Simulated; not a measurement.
# KCaF3 (001), CaF2 faces on V(100): work function and capacitance

Wanted: Δφ, ε and EOT of KCaF3 (001), CaF2 faces on V(100).

Program: an electronic-structure code. Level of theory: plane-wave DFT, PBE-D3(BJ), built-in PAW. Results are calculated unless marked as measured.

## (1) The starting structure

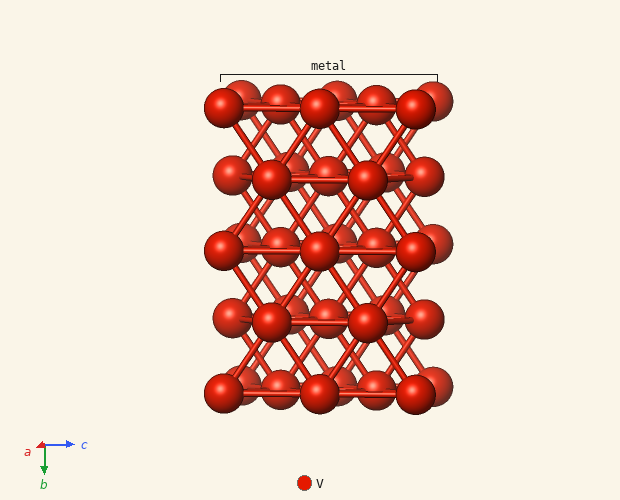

The starting structure, seen from the side, with the c axis across the page (vanadium red). 1×2×1 cells are drawn. Some periodic images of atoms are drawn too.

The cell holds 10 atoms: 10 V. Cell: a = 4.380 Å, b = 4.380 Å, c = 23.919 Å, α = 90.0°, β = 90.0°, γ = 90.0°. Vacuum lies along c.

## (2) The bare metal

The metal alone, strained to the film's lattice, gives the work function from which the change is counted. The dipole correction removes the false field that a one-sided slab makes across the periodic vacuum, so each face gets a flat vacuum level of its own.

input.yaml reads:

```yaml
crystal:
  lattice:
    - [4.38, 0.0, 0.0]
    - [0.0, 4.38, 0.0]
    - [0.0, 0.0, 23.9193661255]
  atoms:
    - { symbol: V, position: [0.0, 0.0, 0.3762641515] }
    - { symbol: V, position: [0.5, 0.5, 0.3762641515] }
    - { symbol: V, position: [0.0, 0.5, 0.4381320758] }
    - { symbol: V, position: [0.5, 0.0, 0.4381320758] }
    - { symbol: V, position: [0.0, 0.0, 0.5] }
    - { symbol: V, position: [0.5, 0.5, 0.5] }
    - { symbol: V, position: [0.0, 0.5, 0.5618679242] }
    - { symbol: V, position: [0.5, 0.0, 0.5618679242] }
    - { symbol: V, position: [0.0, 0.0, 0.6237358485] }
    - { symbol: V, position: [0.5, 0.5, 0.6237358485] }
kpoints:
  mp_grid: { grid: [8, 8, 1] }
hamiltonian:
  xc: pbe
  dispersion: d3bj
scf:
  occupations: { method: fermi_dirac, width: 0.1 }
  convergence: { dr2_threshold: 1.0e-09 }
efield:
  axis: 3
  dipole_correction: true
  ramp_position: 0.97
  ramp_width: 0.06
relax:
  f_tol: 0.01
  max_steps: 90
  constraints: [{ sites: [0, 1, 2, 3] }]
output:
  write_potential: true
  write_density: true
  volumetric_format: npy
```

Started as:

```sh
$ dft run input.yaml --threads 4 --pin off --max-ram 12288MiB --backend cpu --events-out ev --progress --plain --runs-dir out
```

Numbers of over 12 decimals in the logs are rounded to 6 here.

Log:

```text
Engine: dft, aarch64-unknown-linux-gnu
Pseudopotentials: kind: paw
Pseudopotential: V, paw, valence charge 13, recommended cutoff 420 eV (normal), V.paw
Functional definition: PBE
  parameter kappa = 0.804
  parameter beta = 0.066725
  exchange = pbe_x(kappa = kappa, mu = beta*pi^2/3)
  correlation = pbe_c(beta = beta)
Crystal: 10 atoms, lattice volume = 458.879 Å³
Basis set: ecut = 420 eV, 9071 PW (Γ), exchange–correlation on 60×60×320 points (8 copies of the dense FFT grid, shifted against one another)
Bands: 78, of which v1, the nominal top of the filled ones, is band 65 counted from 1 (64 counted from 0)
Symmetry: 16 space group operations
k-points: 15 of 64
Non-local potential: V, projectors of the file, l = 0: 3, l = 1: 2, l = 2: 3, l = 3: 1
PAW form: soft (Blöchl's): semilocal exchange-correlation on the pseudo side does not see the compensation charge
PAW one-centre angular grid: V, 590 points (default); XC on 64 Gauss nodes
Initial density: superposition of atomic densities (neutral atoms: chi_scale 0, normalization atom), corrected by the library's trained network
Initial wavefunctions: pseudopotential atomic-orbital guess
Functional: x = pbe(κ = 0.804, μ = 0.219515), c = pbe(β = 0.066725)
SCF iter   1: F=—  HF=-29122.036226 eV  |F-HF|=—  |Δ(HF+E_count)|=         —  Δρ=6.24e-3  dr2=1.72e-1  ethr=1.77e-3  p=0.000 e·Å  D=4.37e-14 V/Å  ΔV_dip=-0.00 eV  dr2_dipole=1.11e-9  V_vac-E_F(+/−)=3.75/3.75 eV  ⟨swp⟩=9.4  Hψ=4847  notcnv=0
efield: sawtooth ramp at fractional position 0.9700 (set: `efield.ramp_position`, or a place that a band, a saddle search or an elastic batch's reference lends), width 0.0600; the density the first Hamiltonian is built on has a dipole p = 0.000 e·Å; the dipole correction subtracts the counter field D = 4.37e-14 V/Å, which shifts the + side's vacuum level by -0.00 eV against the − side's; the planar-averaged density in the ramp window peaks in size at 2.8e-5 e/Å³
preconditioner: auto → LDOS  [metal: Δε(μ)=0.010 eV  Ē_g=2.302 eV  σ=0.100 eV  W_gap=0.03  n_scr=96 (ndim 8)  ℏωp=12.3 eV  f_vac=0.601  D(μ)=16.11/eV (n_scr^D=122)  β→1.0]
SCF iter   2: F=—  HF=-29122.038943 eV  |F-HF|=—  |Δ(HF+E_count)|=   2.72e-3  Δρ=4.74e-3  dr2=1.00e-1  ethr=1.33e-4  p=-0.000 e·Å  D=-5.11e-6 V/Å  ΔV_dip=0.00 eV  dr2_dipole=5.90e-9  V_vac-E_F(+/−)=3.70/3.70 eV  ⟨swp⟩=3.5  Hψ=2925  notcnv=0
SCF iter   3: F=—  HF=-29122.029718 eV  |F-HF|=—  |Δ(HF+E_count)|=   9.23e-3  Δρ=1.34e-3  dr2=1.55e-2  ethr=7.70e-5  p=-0.000 e·Å  D=-2.39e-6 V/Å  ΔV_dip=0.00 eV  dr2_dipole=1.30e-11  V_vac-E_F(+/−)=3.70/3.70 eV  ⟨swp⟩=2.0  Hψ=1646  notcnv=0
SCF iter   4: F=—  HF=-29122.029755 eV  |F-HF|=—  |Δ(HF+E_count)|=   3.67e-5  Δρ=3.98e-4  dr2=7.85e-4  ethr=1.20e-5  p=-0.000 e·Å  D=-3.25e-7 V/Å  ΔV_dip=0.00 eV  dr2_dipole=1.17e-10  V_vac-E_F(+/−)=3.71/3.71 eV  ⟨swp⟩=1.7  Hψ=1208  notcnv=0
SCF iter   5: F=—  HF=-29122.029709 eV  |F-HF|=—  |Δ(HF+E_count)|=   4.57e-5  Δρ=7.93e-5  dr2=9.82e-5  ethr=6.04e-7  p=0.000 e·Å  D=7.51e-8 V/Å  ΔV_dip=-0.00 eV  dr2_dipole=1.51e-12  V_vac-E_F(+/−)=3.72/3.72 eV  ⟨swp⟩=2.5  Hψ=1713  notcnv=0
SCF iter   6: F=—  HF=-29122.030583 eV  |F-HF|=—  |Δ(HF+E_count)|=   8.74e-4  Δρ=4.76e-5  dr2=1.62e-5  ethr=7.56e-8  p=-0.000 e·Å  D=-2.41e-8 V/Å  ΔV_dip=0.00 eV  dr2_dipole=3.76e-12  V_vac-E_F(+/−)=3.73/3.73 eV  ⟨swp⟩=2.5  Hψ=1635  notcnv=0
SCF iter   7: F=—  HF=-29122.030574 eV  |F-HF|=—  |Δ(HF+E_count)|=   8.60e-6  Δρ=2.18e-5  dr2=6.08e-6  ethr=1.25e-8  p=0.000 e·Å  D=3.88e-8 V/Å  ΔV_dip=-0.00 eV  dr2_dipole=7.94e-12  V_vac-E_F(+/−)=3.74/3.74 eV  ⟨swp⟩=3.2  Hψ=2602  notcnv=0
SCF iter   8: F=—  HF=-29122.030496 eV  |F-HF|=—  |Δ(HF+E_count)|=   7.82e-5  Δρ=1.33e-5  dr2=1.11e-6  ethr=4.68e-9  p=0.000 e·Å  D=3.40e-8 V/Å  ΔV_dip=-0.00 eV  dr2_dipole=1.15e-12  V_vac-E_F(+/−)=3.74/3.74 eV  ⟨swp⟩=2.0  Hψ=1451  notcnv=0
SCF iter   9: F=—  HF=-29122.030496 eV  |F-HF|=—  |Δ(HF+E_count)|=   2.33e-7  Δρ=3.58e-6  dr2=1.11e-7  ethr=8.50e-10  p=-0.000 e·Å  D=-3.21e-9 V/Å  ΔV_dip=0.00 eV  dr2_dipole=6.80e-14  V_vac-E_F(+/−)=3.74/3.74 eV  ⟨swp⟩=2.0  Hψ=1562  notcnv=0
SCF iter  10: F=—  HF=-29122.030496 eV  |F-HF|=—  |Δ(HF+E_count)|=   1.22e-7  Δρ=1.23e-6  dr2=1.95e-8  ethr=8.55e-11  p=-0.000 e·Å  D=-2.60e-9 V/Å  ΔV_dip=0.00 eV  dr2_dipole=2.56e-13  V_vac-E_F(+/−)=3.74/3.74 eV  ⟨swp⟩=2.7  Hψ=1924  notcnv=0
SCF iter  11: F=-29122.030496 eV  HF=-29122.030496 eV  |F-HF|=1.31e-9  |Δ(HF+E_count)|=   9.29e-9  Δρ=3.16e-7  dr2=4.50e-10  ethr=1.00e-12  p=-0.000 e·Å  D=-2.31e-9 V/Å  ΔV_dip=0.00 eV  dr2_dipole=1.86e-13  V_vac-E_F(+/−)=3.74/3.74 eV  ⟨swp⟩=7.9  Hψ=7804  notcnv=0
SCF 1 converged in 11 iterations: F = -29122.030496 eV  dr2 = 4.50e-10
  greatest PAW one-centre occupation: 1.000 electrons in one spin orbital (limit 2), on the V atom at site 3 (counted from 0), in its partial waves of l = 0
relax step   1: F+E_penalty+E_count = -29122.03049620 eV  Δ(F+E_penalty+E_count) = +0.000e0 eV  max|allowed force component| = 1.597e0 eV/Å  Δτ_max = 0.0000 Å  (11 SCF iters, accepted)
Initial density: handed on by an earlier stage of this run
Initial wavefunctions: those handed on with the density
SCF iter   1: F=—  HF=-29122.756840 eV  |F-HF|=—  |Δ(HF+E_count)|=         —  Δρ=2.03e-2  dr2=5.23e0  ethr=3.10e-3  p=-0.000 e·Å  D=-1.70e-7 V/Å  ΔV_dip=0.00 eV  dr2_dipole=1.13e-1  V_vac-E_F(+/−)=3.81/3.81 eV  ⟨swp⟩=4.1  Hψ=2600  notcnv=0
efield: sawtooth ramp at fractional position 0.9700 (set: `efield.ramp_position`, or a place that a band, a saddle search or an elastic batch's reference lends), width 0.0600; the density the first Hamiltonian is built on has a dipole p = -0.000 e·Å; the dipole correction subtracts the counter field D = -1.70e-7 V/Å, which shifts the + side's vacuum level by +0.00 eV against the − side's; the planar-averaged density in the ramp window peaks in size at 6.0e-6 e/Å³
preconditioner: auto → LDOS  [metal: Δε(μ)=0.006 eV  Ē_g=2.449 eV  σ=0.100 eV  W_gap=0.01  n_scr=96 (ndim 8)  ℏωp=12.3 eV  f_vac=0.608  D(μ)=12.65/eV (n_scr^D=96)  β→1.0]
SCF iter   2: F=—  HF=-29122.742603 eV  |F-HF|=—  |Δ(HF+E_count)|=   1.42e-2  Δρ=2.41e-2  dr2=6.18e0  ethr=3.10e-3  p=0.044 e·Å  D=1.74e-2 V/Å  ΔV_dip=-0.42 eV  dr2_dipole=5.83e-1  V_vac-E_F(+/−)=3.33/3.75 eV  ⟨swp⟩=3.0  Hψ=1876  notcnv=0
SCF iter   3: F=—  HF=-29122.487590 eV  |F-HF|=—  |Δ(HF+E_count)|=   2.55e-1  Δρ=1.38e-3  dr2=6.57e-2  ethr=3.10e-3  p=0.015 e·Å  D=5.88e-3 V/Å  ΔV_dip=-0.14 eV  dr2_dipole=2.18e-2  V_vac-E_F(+/−)=3.62/3.76 eV  ⟨swp⟩=2.0  Hψ=1661  notcnv=0
[...]
SCF iter  12: F=—  HF=-29122.587967 eV  |F-HF|=—  |Δ(HF+E_count)|=   3.10e-8  Δρ=5.77e-7  dr2=1.80e-9  ethr=1.74e-11  p=0.005 e·Å  D=1.88e-3 V/Å  ΔV_dip=-0.04 eV  dr2_dipole=4.36e-11  V_vac-E_F(+/−)=3.69/3.73 eV  ⟨swp⟩=2.6  Hψ=1730  notcnv=0
SCF iter  13: F=-29122.587967 eV  HF=-29122.587967 eV  |F-HF|=6.55e-11  |Δ(HF+E_count)|=   3.27e-9  Δρ=1.28e-7  dr2=1.87e-10  ethr=1.00e-12  p=0.005 e·Å  D=1.88e-3 V/Å  ΔV_dip=-0.04 eV  dr2_dipole=7.35e-12  V_vac-E_F(+/−)=3.69/3.73 eV  ⟨swp⟩=9.3  Hψ=6759  notcnv=0
SCF 3 converged in 13 iterations: F = -29122.587967 eV  dr2 = 1.87e-10
relax step   3: F+E_penalty+E_count = -29122.58796703 eV  Δ(F+E_penalty+E_count) = -1.022e-1 eV  max|allowed force component| = 1.261e-1 eV/Å  Δτ_max = 0.1945 Å  (13 SCF iters, accepted)
[...]
relax step   4: F+E_penalty+E_count = -29122.59228578 eV  Δ(F+E_penalty+E_count) = -4.319e-3 eV  max|allowed force component| = 1.627e-2 eV/Å  Δτ_max = 0.0296 Å  (11 SCF iters, accepted)
SCF iter   1: F=—  HF=-29122.592042 eV  |F-HF|=—  |Δ(HF+E_count)|=         —  Δρ=3.74e-4  dr2=4.89e-3  ethr=2.53e-5  p=0.005 e·Å  D=2.01e-3 V/Å  ΔV_dip=-0.05 eV  dr2_dipole=1.09e-3  V_vac-E_F(+/−)=3.69/3.73 eV  ⟨swp⟩=1.1  Hψ=1471  notcnv=0
efield: sawtooth ramp at fractional position 0.9700 (set: `efield.ramp_position`, or a place that a band, a saddle search or an elastic batch's reference lends), width 0.0600; the density the first Hamiltonian is built on has a dipole p = 0.005 e·Å; the dipole correction subtracts the counter field D = 2.01e-3 V/Å, which shifts the + side's vacuum level by -0.05 eV against the − side's; the planar-averaged density in the ramp window peaks in size at 7.6e-7 e/Å³
preconditioner: auto → LDOS  [metal: Δε(μ)=0.025 eV  Ē_g=2.453 eV  σ=0.100 eV  W_gap=0.06  n_scr=96 (ndim 8)  ℏωp=12.3 eV  f_vac=0.613  D(μ)=12.80/eV (n_scr^D=96)  β→1.0]
SCF iter   2: F=—  HF=-29122.591928 eV  |F-HF|=—  |Δ(HF+E_count)|=   1.15e-4  Δρ=2.27e-4  dr2=7.61e-4  ethr=3.76e-6  p=0.005 e·Å  D=2.11e-3 V/Å  ΔV_dip=-0.05 eV  dr2_dipole=1.58e-8  V_vac-E_F(+/−)=3.68/3.73 eV  ⟨swp⟩=1.0  Hψ=1350  notcnv=0
SCF iter   3: F=—  HF=-29122.591930 eV  |F-HF|=—  |Δ(HF+E_count)|=   2.17e-6  Δρ=1.03e-4  dr2=1.13e-4  ethr=5.85e-7  p=0.005 e·Å  D=2.08e-3 V/Å  ΔV_dip=-0.05 eV  dr2_dipole=1.88e-6  V_vac-E_F(+/−)=3.69/3.73 eV  ⟨swp⟩=2.0  Hψ=1380  notcnv=0
SCF iter   4: F=—  HF=-29122.591932 eV  |F-HF|=—  |Δ(HF+E_count)|=   1.80e-6  Δρ=2.32e-5  dr2=3.79e-6  ethr=8.72e-8  p=0.005 e·Å  D=2.07e-3 V/Å  ΔV_dip=-0.05 eV  dr2_dipole=1.32e-8  V_vac-E_F(+/−)=3.69/3.73 eV  ⟨swp⟩=2.0  Hψ=1458  notcnv=0
SCF iter   5: F=—  HF=-29122.592334 eV  |F-HF|=—  |Δ(HF+E_count)|=   4.03e-4  Δρ=2.99e-6  dr2=8.11e-8  ethr=2.92e-9  p=0.005 e·Å  D=2.06e-3 V/Å  ΔV_dip=-0.05 eV  dr2_dipole=7.79e-11  V_vac-E_F(+/−)=3.69/3.73 eV  ⟨swp⟩=2.9  Hψ=1764  notcnv=0
SCF iter   6: F=—  HF=-29122.592335 eV  |F-HF|=—  |Δ(HF+E_count)|=   4.18e-7  Δρ=1.83e-6  dr2=3.22e-8  ethr=6.24e-11  p=0.005 e·Å  D=2.05e-3 V/Å  ΔV_dip=-0.05 eV  dr2_dipole=7.93e-11  V_vac-E_F(+/−)=3.69/3.73 eV  ⟨swp⟩=2.9  Hψ=1778  notcnv=0
SCF iter   7: F=—  HF=-29122.592335 eV  |F-HF|=—  |Δ(HF+E_count)|=   1.05e-7  Δρ=7.03e-7  dr2=5.41e-9  ethr=2.48e-11  p=0.005 e·Å  D=2.04e-3 V/Å  ΔV_dip=-0.05 eV  dr2_dipole=1.67e-9  V_vac-E_F(+/−)=3.69/3.73 eV  ⟨swp⟩=2.2  Hψ=1452  notcnv=0
SCF iter   8: F=-29122.592335 eV  HF=-29122.592335 eV  |F-HF|=8.06e-9  |Δ(HF+E_count)|=   3.09e-9  Δρ=2.63e-7  dr2=4.65e-10  ethr=1.00e-12  p=0.005 e·Å  D=2.04e-3 V/Å  ΔV_dip=-0.05 eV  dr2_dipole=3.11e-12  V_vac-E_F(+/−)=3.69/3.73 eV  ⟨swp⟩=9.2  Hψ=6988  notcnv=0
SCF 5 converged in 8 iterations: F = -29122.592335 eV  dr2 = 4.65e-10
relax step   5: F+E_penalty+E_count = -29122.59233485 eV  Δ(F+E_penalty+E_count) = -4.907e-5 eV  max|allowed force component| = 1.506e-3 eV/Å  Δτ_max = 0.0016 Å  (8 SCF iters, accepted)
NSCF: frozen V_eff on 15 k-points
the search or the solves at the SCF's close seem to have found levels that the self-consistency loop had missed (the run counts 1). By its estimate they hold 5.65e-9 electrons. The energies and the density leave them out; if the run goes on with those levels, later outputs use occupations computed again with them
WARN: The output density's exchange-correlation potential varies sharply where the density is thin. Do not read a vacuum level from v_tot or v_xc, or from such a field of the output density. On a cell that repeats whose density bears no net charge and no dipole along the vacuum's axis use v_es (v_loc + v_h of the components); under efield.dipole_correction with no amplitude use v_es + v_field, which holds any externa [...]
SCF converged after 8 iterations
Free energy (F): -29122.592335 eV
Harris-Foulkes:  -29122.592335 eV  (|F-HF|=8.06e-9)
Internal energy: -29122.151294 eV  (E = F + TS)
E sigma→0 (E₀):  -29122.371814 eV
Entropy (-TS):   -0.441041 eV (-44.104 meV/atom)
Fermi energy:    2.425390 eV
Dipole field:    D = 0.002035 V/Å  (p = 0.005161 e·Å, saw-weighted, corrected)
Work function:   Φ+ = 3.6860 eV   Φ− = 3.7347 eV
Levels:          The Fermi level and band energies are counted from a zero that moves with the ramp; work functions are not
--- Per-component energies (eV) ---
  E_band       = -3303.863684
  E_kinetic    = 3343.048636
  E_local      = -169133.708975  (includes V_loc(G=0)·N_el)
  E_nonlocal   = -447.200048
  E_hartree    = 83276.313262
  E_xc         = -1293.108096
  E_vxc        = -1638.210756  (∫ρ·V_xc dr)
  E_paw        = -11129.185923  (= ΣΔE_a)
  E_vpaw       = -1980.452320  (= ΣTr[D̂ρ^β])
  E_aug_tail   = 0.002646  (compensation charges beyond the density's cutoff)
  E_efield     = 0.000005  (sawtooth field / dipole correction)
  E_vefield    = 0.028422  (∫n·V_field dr)
  E_ewald      = 66266.173440
  E_disp       = -4.486242  (pairwise vdW)
  E_smearing   = -0.441041  (= −TS)
  E_closure    = -0.000000  (closes the sum)
  Σ components = -29122.592335   (vs F -29122.592335, Δ=0.00e0)
--- Forces (eV/Å), atoms counted from 1 ---
  atom   1  V     -0.00000000    -0.00000000     1.48451053
  atom   2  V     -0.00000000     0.00000000     1.48451053
  atom   3  V      0.00000000     0.00000000    -1.48497562
  atom   4  V      0.00000000    -0.00000000    -1.48497562
  atom   5  V     -0.00000000     0.00000000     0.00141606
  atom   6  V     -0.00000000     0.00000000     0.00141606
  atom   7  V     -0.00000000     0.00000000     0.00054578
  atom   8  V     -0.00000000     0.00000000     0.00054578
  atom   9  V      0.00000000     0.00000000    -0.00150604
  atom  10  V      0.00000000    -0.00000000    -0.00150604
  max |Σ_I F_I| component: 1.86e-5 eV/Å
--- Band table (eV; the first three rows and the last of 15) ---
  k-point 0: bands = [... 61 lower, 2.3054, 2.4843, 2.6068, 2.6953, 2.6953, 2.7773, 2.7773, 2.8941, ... 9 higher]
  k-point 1: bands = [... 61 lower, 2.1331, 2.2802, 2.5480, 2.6060, 2.6487, 2.7188, 2.7412, 3.0289, ... 9 higher]
  k-point 2: bands = [... 61 lower, 1.9106, 2.0216, 2.3246, 2.3263, 2.6841, 2.7148, 2.7484, 3.0018, ... 9 higher]
  k-point 14: bands = [... 61 lower, 2.0385, 2.1150, 2.1150, 2.1983, 2.1983, 2.9395, 2.9395, 2.9587, ... 9 higher]
--- Relaxed structure (5 steps of the walk, 5 accepted, 0 SCFs on fresh bases) ---
  F+E_penalty+E_count = -29122.59233485 eV   max|allowed force component| = 1.506e-3 eV/Å
  atoms:
    - { symbol: V, position: [0.0, 0.0, 0.3762641515] }
    - { symbol: V, position: [0.5, 0.5, 0.3762641515] }
    - { symbol: V, position: [0.0, 0.5, 0.4381320758] }
    - { symbol: V, position: [0.5, 0.0, 0.4381320758] }
    - { symbol: V, position: [0, 0, 0.496112] }
    - { symbol: V, position: [0.5, 0.5, 0.496112] }
    - { symbol: V, position: [0, 0.5, 0.558418] }
    - { symbol: V, position: [0.5, 0, 0.558418] }
    - { symbol: V, position: [0, 0, 0.608624] }
    - { symbol: V, position: [0.5, 0.5, 0.608624] }
```

Elapsed: 79 s, on 4 threads of Arm Neoverse V1, shared host; peak memory 1.1 GiB.

This run has no spin polarisation, although V can carry a moment.

The steps of the relaxation:

```csv
step,energy less that of the first step (eV),largest force component (eV/Å)
1,0.0000,1.5974
2,-0.4553,0.6144
3,-0.5575,0.1261
4,-0.5618,0.0163
5,-0.5618,0.0015
```

Forces are held to the 16 operations that the run works with; a distortion that breaks them can't arise in this run.

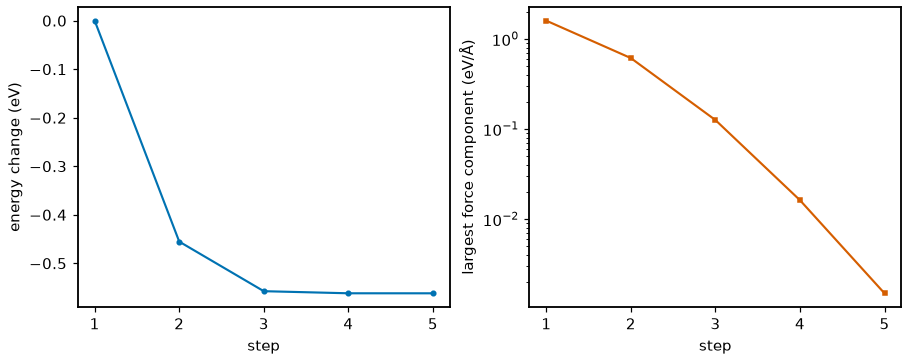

Energy and largest force along the relaxation.

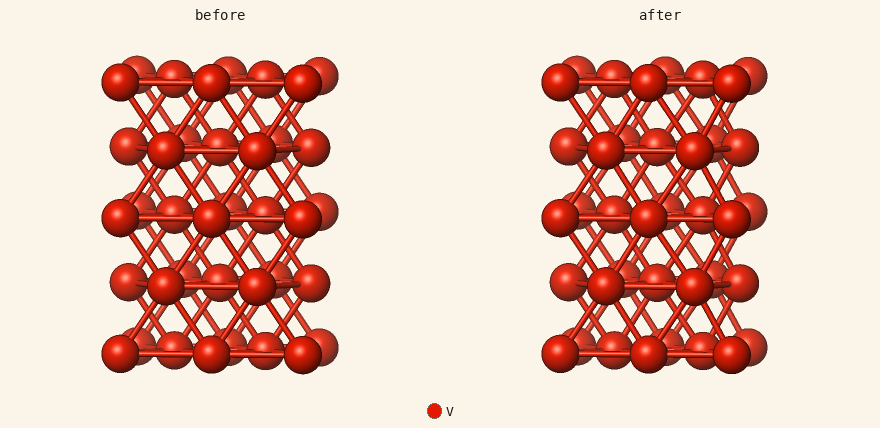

Before and after, at one scale.

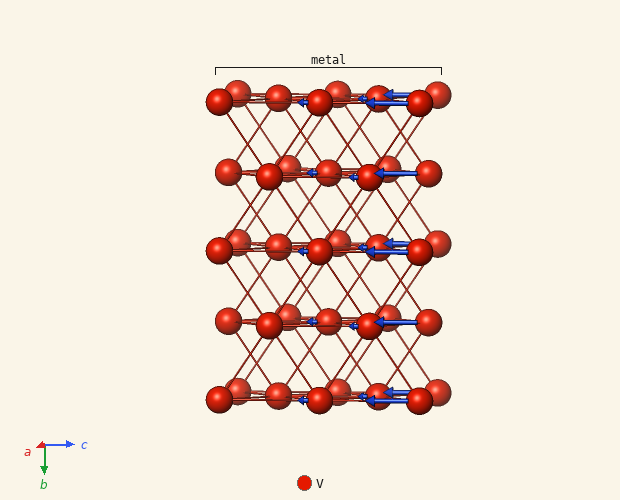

Displacements in the relaxation, exaggerated; the longest in the cell stands for 0.36 Å. 1×2×1 cells are drawn. Some periodic images of atoms are drawn too.

The atoms that moved most (Å):

| atom | dx | dy | dz | length |
| --- | --- | --- | --- | --- |
| V10 | 0.000 | 0.000 | -0.361 | 0.361 |
| V9 | 0.000 | 0.000 | -0.361 | 0.361 |
| V6 | 0.000 | 0.000 | -0.093 | 0.093 |
| V5 | 0.000 | 0.000 | -0.093 | 0.093 |
| V8 | 0.000 | 0.000 | -0.083 | 0.083 |
| V7 | 0.000 | 0.000 | -0.083 | 0.083 |

Numbers from this step:

```yaml
energy_at_zero_smearing: -29122.3718 eV
work_function_upper_face: 3.686 eV
work_function_lower_face: 3.735 eV
dipole_along_the_normal: 0.005161 e·Å
step_between_the_vacuum_levels: -0.04866 eV
```

Running mean over 1.48 and then 4.38 Å of the planar mean; the ramp of the sawtooth is left out. Electron's electrostatic potential energy less the Fermi level against z:

| z (Å) | electron's electrostatic potential energy less the Fermi level (eV) |
| --- | --- |
| 4 | 3.72 |
| 6 | 2.94 |
| 8 | -1.72 |
| 10 | -6.69 |
| 12 | -8.11 |
| 14 | -6.14 |
| 16 | -0.908 |
| 18 | 3.38 |
| 20 | 3.68 |

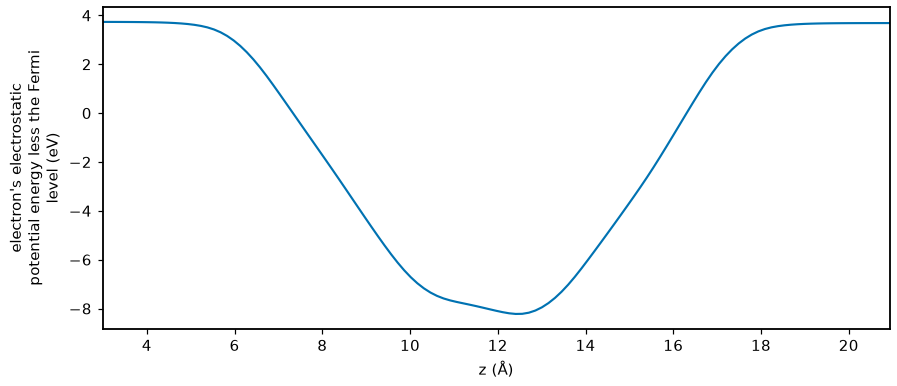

Electron's electrostatic potential energy less the Fermi level against z.

The relaxation took 5 steps and lowered the energy by 0.56 eV; the largest force on the free atoms ends at 0.0015 eV/Å.

The work function of the upper face is 3.69 eV.

[end of part 1 of 5]

[Logs are printed without paths, hosts, clocks, repeated set-up lines and the standing remarks that a program may print on its own settings, such as how far it seeks lower states.]

[Hosts, paths, dates, database ids (printed as entryN), source tags and the programs' standing remarks are cut or masked in the printed files.]

[Maps of the electrostatic potential energy from the program leave out the sawtooth potential of an applied field or a dipole correction, so their vacuum need not be flat; planar profiles and work functions include it.]
